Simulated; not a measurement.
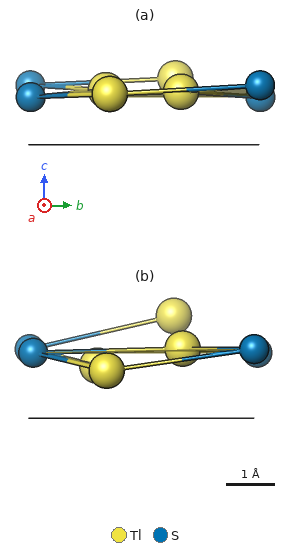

The structure of a free-standing layer of Tl₂S (a generated structure, set up in P1) (coarse preliminary run) before (top) and after (bottom) a relaxation, at one scale.

A polyhedral model of the cell of the calculation, outlined in the plane, without the vacuum, seen along the a axis.

Theory: DFT PBE, scalar-relativistic, plane waves, PAW. Set-up: plane-wave cutoff 420 eV; k-point mesh 4 × 4 × 1; occupations gaussian; smearing width 0.1 eV; no spin polarisation; cell and atoms relaxed; force threshold 0.025 eV/Å; at most 60 steps.

**Summarise the run.**

The run failed before the relaxation converged. Over 3 geometry steps the energy falls by 45.5 meV per atom. The largest force component goes from 0.34 to 0.27 eV/Å. The atom that moves furthest relative to the cell and the layer's centre is a Tl atom (0.50 Å at 8° to the normal (+c side)). By element the largest moves are Tl 0.50 Å, S 0.12 Å. In the plane the drawn cell goes a 11.073 → 11.047 Å (−0.2 %), b 5.585 → 5.481 Å (−1.9 %). Near-neighbour distances that change, for instance: S–Tl 3.194 → 3.071 Å, S–Tl 3.232 → 3.113 Å, S–Tl 3.054 → 3.115 Å, S–Tl 3.271 → 3.225 Å. The run took 110 s on 1 thread of Intel(R) Xeon(R) 6975P-C (Granite Rapids), with other jobs on the host, peak memory 1.2 GiB.
